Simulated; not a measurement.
**CHBInLi: density, localisation and related maps**

Input file:

```
crystal:
  periodic: [false, false, false]
  atoms:
    - {symbol: C, position_ang: [0.030009, 1.868887, -0.760734]}
    - {symbol: B, position_ang: [-0.808636, 2.746527, -0.149442]}
    - {symbol: In, position_ang: [-2.789240, 1.757255, -0.638079]}
    - {symbol: Li, position_ang: [0.380934, 3.841678, -1.471930]}
    - {symbol: H, position_ang: [0.697311, 1.087259, -1.087043]}
basis:
  gaussian: {orbitals: def2-TZVPD}
hamiltonian: {xc: {name: PBE0}}
output: {forces: true, orbitals: {seedname: orbitals}}
```

Run with:

```sh
dft run input.yaml --threads 2 --pin off --max-ram 4350MiB --events-out events.jsonl --progress --plain --runs-dir runs
```

Geometry: r2SCAN-D4/def2-TZVP; core potentials replace the inner electrons of In.

Computed with isolated molecule in a Gaussian basis; Kohn-Sham density functional theory, functional PBE0.

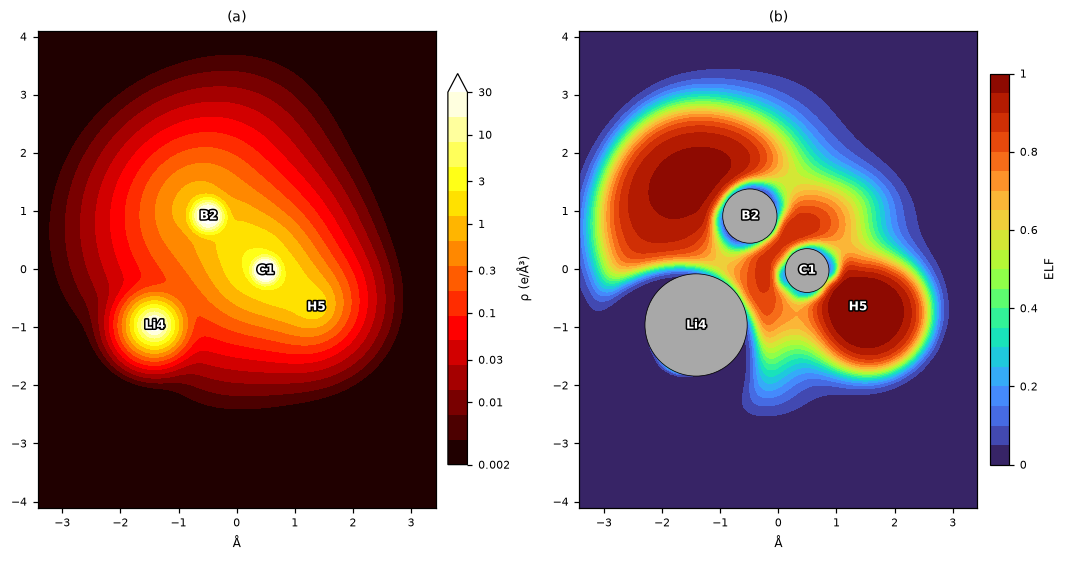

Figure 1. (a) electron density; (b) electron localisation function on the plane of atoms B2, C1 and Li4. Grey discs cover the atomic cores in the ELF map.

### Describe what can be read from this map.

Atoms in the plane: C, B, Li and H.
C–B (1.36 Å): ρ at the midpoint is about 1.9 e/Å³; the ELF peaks at about 0.85 between the atoms: localised, covalent bonding.
Li–B (2.09 Å): the density is about 0.3 e/Å³ at the midpoint; the ELF peaks at about 0.65 in the valence shell of B, 0.9 Å from its nucleus, and is about 0.60 at the midpoint.
C–Li (2.13 Å): ρ is about 0.37 e/Å³ halfway; the ELF peaks at about 0.85 in the valence shell of C, 0.8 Å from its nucleus, and is about 0.80 at the midpoint.
C–H (1.08 Å): ρ at the midpoint is about 2 e/Å³; the ELF climbs to about 1 towards the hydrogen, as it does in any bond to H (a covalent bond by its length).

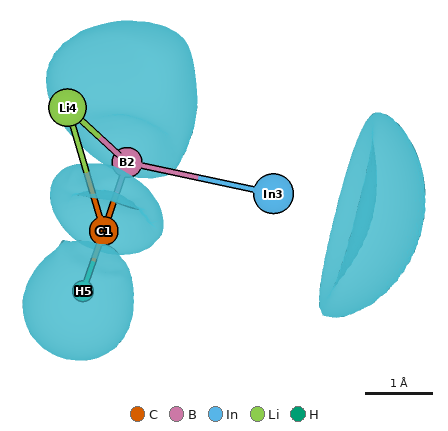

Figure 2. Isosurface of the electron localisation function at 0.8 (cyan), seen at a tilt. Core shells and regions of very low density are left out.

### Describe the localisation domains.

The surface consists of one region between bonded B–C atoms (shared pairs), one region around a hydrogen nucleus, one lobe on B, pointing away from the bonds (lone pairs) and one lobe on In, pointing away from the bonds (lone pairs).

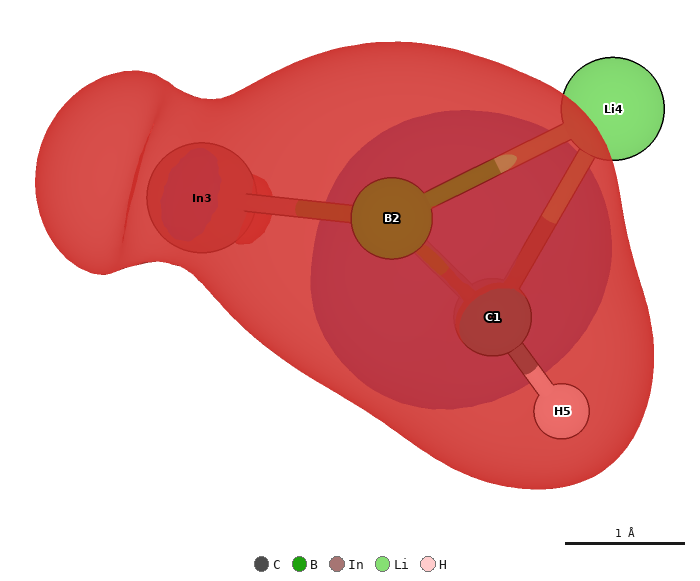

Figure 3. The HOMO−1 at ±0.08 Å⁻³ᐟ² (blue and red are the two phases), seen at an oblique angle.

### What is the character of this orbital?

Its weight (Hirshfeld) is mainly on C1 (about 40 %), B2 (about 40 %) and In3 (about 15 %). Its energy is −5.82 eV.

Cost: the run behind this (5 atoms in its input) took 3.6 s on 2 threads of Arm Neoverse V1. The host was shared, and the program was a development build.
